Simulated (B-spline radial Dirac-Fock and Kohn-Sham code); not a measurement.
Atomic Lr. Method: Dirac partial waves in the static Dirac–Fock field, no polarisation or annihilation (computed with a B-spline radial atomic code).

A figure with this caption is to be made: «Integrated elastic and transport cross sections for positrons against energy.» What will it show?

The elastic and first transport cross sections are 32.2 and 4.81 bohr² at 122 eV, 6.19 and 0.275 bohr² at 4.26 keV and 0.947 and 0.00344 bohr² at 130 keV. Their ratio rises overall from 6.7 to 280 as the scattering turns forward. The model is rough under about 200 eV.

The result:

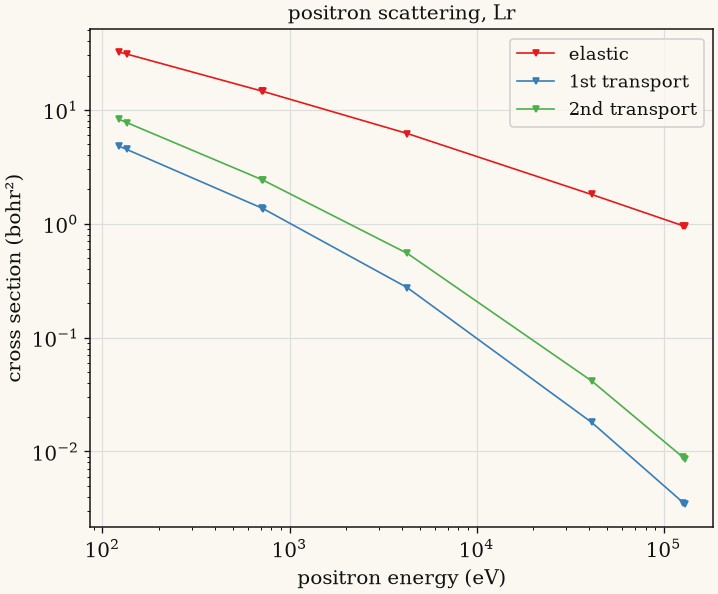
